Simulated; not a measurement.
Take the following structure.

```
CELL_PARAMETERS angstrom
4.73700 0.00000 0.00000
0.00000 4.73700 0.00000
0.00000 0.00000 4.73700
ATOMIC_POSITIONS crystal
Nd 0.00000 0.00000 0.00000
Tl 0.00000 0.50000 0.50000
Tl 0.50000 0.50000 0.00000
Tl 0.50000 0.00000 0.50000
```

Q: Characterise the structure given above.

A: Chemical formula NdTl₃. The symmetry is that of Pm-3m (No. 221), on a primitive cubic lattice. It belongs to the family called Cu₃Au (L1₂) type. Cell content 1 Nd, 3 Tl; Z = 1. About every Nd there are twelve Tl in a cuboctahedral arrangement at 3.35 Å. Each Tl atom is coordinated by eight Tl and four Nd in a cuboctahedral arrangement (3.35 Å to Tl, 3.35 Å to Nd). The bonds build a three-dimensional framework.

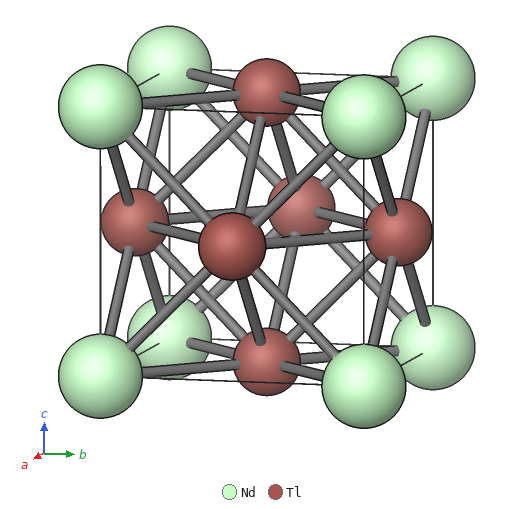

Figure: ball-and-stick view slightly off an axis. The conventional unit cell is drawn as a box.

Starting structure: a structure type known for this compound. Earlier steps of the study, as a rule a relaxation of our own, may have changed the cell and positions, so they can lie some per cent off the listed ones. It was run through an electronic-structure code as a DFT input.

Run time: the LDA+U single point with spin-orbit coupling behind this (4 atoms in its input) took 6.2 min of wall time on 4 threads of Arm Neoverse V1, with a peak memory of 1.7 GiB. The host was shared with other jobs. The program was a development build.
